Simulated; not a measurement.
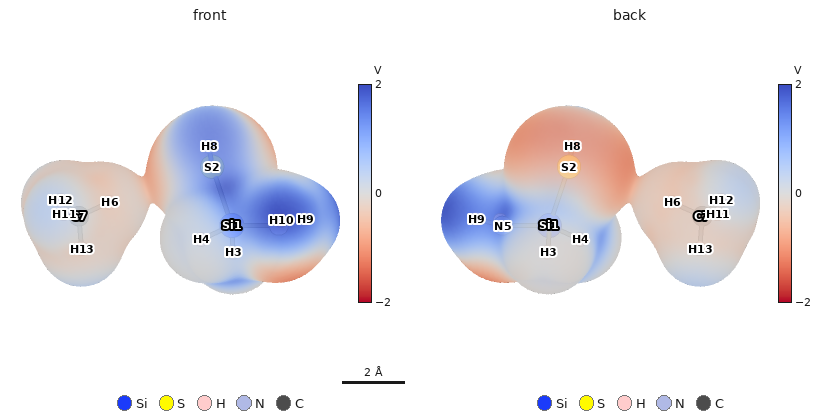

H5NSSi···CH4. The electrostatic potential painted on the density surface at 0.002 e/bohr³, seen from the front and from behind; the colour scale runs from red (negative) to blue (positive).

Level of theory: UHF/def2-SVP.

```xyz
13

Si   -0.3872   -1.5452    0.6843
S     1.4220   -0.4572    1.1848
H    -0.0057   -2.2237   -0.5687
H    -1.4892   -0.5830    0.4867
N    -0.9349   -2.6828    1.8455
H     0.7783    1.9498   -1.3194
C     0.4852    2.6372   -2.1118
H     0.9364    0.1929    2.2479
H    -0.3828   -3.4717    2.1221
H    -1.5833   -2.4190    2.5610
H    -0.2404    3.3528   -1.7253
H     1.3637    3.1714   -2.4731
H     0.0380    2.0784   -2.9340
```

### Which sites attract a positive test charge, and which a negative one?

A positive charge is drawn to the negative regions and a negative charge to the positive ones. The most negative region (about −1.1 V, or −25 kcal/mol for a unit charge) lies over S2 and N5, the most positive (about +1.9 V, or +44 kcal/mol for a unit charge) over H9 and H10.

The run behind this (13 atoms in its input) took 71 s on 2 threads of Intel Xeon at 2.7 GHz, with a peak memory of 0.3 GiB. Launch command: `dft run input.yaml --threads 2 --pin off --max-ram 3072MiB --backend cpu --events-out ev --progress --plain --runs-dir out`. The host was shared, so the time is rough. The program was a development build.
